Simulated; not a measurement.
Abstraction of F: Si(CH3)F3 + CF3 → Si(CH3)F2 + CF4

Species: Si(CH3)F3 (methyltrifluorosilane), singlet; CF3 (trifluoromethyl radical) `F[C](F)F`, doublet; Si(CH3)F2, doublet; CF4 (tetrafluoromethane) `FC(F)(F)F`, singlet. A radical takes F: the energy is the difference in strength between the Si–F bond broken and the C–F bond made.

Shapes, held fixed at every level: PBE0-D4/def2-TZVP. Programs: an electronic-structure code. The zero-point and thermal change to 298 K, harmonic and unscaled (PBE0-D4/def2-TZVP), is +0.9 kJ/mol.

```csv
level,kind,ΔH(298 K) (kJ/mol),less CCSD(T)/CBS estimate
HF/def2-TZVPP,Hartree–Fock,+163.0,+11.7
SPW92/def2-TZVPP,LDA,+115.0,-36.3
B3LYP-D4/def2-TZVPP,global hybrid,+150.0,-1.3
wB97X-V/def2-TZVPP,range-separated hybrid,+143.5,-7.8
CCSD/def2-SVP,coupled cluster or CI,+113.2,-38.1
CCSD(T)/def2-TZVPP,coupled cluster or CI,+147.1,-4.2
CCSD(T)/CBS estimate,coupled cluster or CI,+151.3,0.0
```

The highest level, CCSD(T)/CBS estimate, gives ΔH(298 K) = +151.3 kJ/mol; the levels span +113.2 to +163.0. The column of differences is taken from that level and isn't an error. No measured value is set beside it here. Open shells run unrestricted. The CBS estimate extrapolates MP2 from def2-TZVPP and def2-QZVPP and adds CCSD(T) − MP2 in the triple-zeta set, cores frozen.

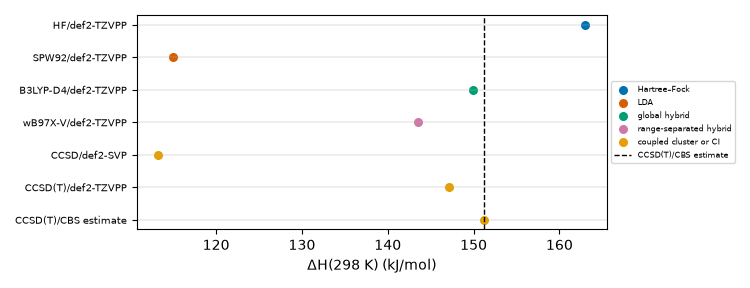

The values of the table, level by level.

Timing: 24 of the runs behind this (inputs of 4 to 8 atoms) took 0.7 to 71 s of wall time each (median 4.3 s), on 2 threads (processor not recorded). Of these: CCSD(T)/def2-SVP single point (4 runs), 1.4 to 4 s each; PBE0-D4/def2-TZVP vibrational analysis (4 runs), 20 to 71 s each. This isn't a like-for-like benchmark. The program was a development build.
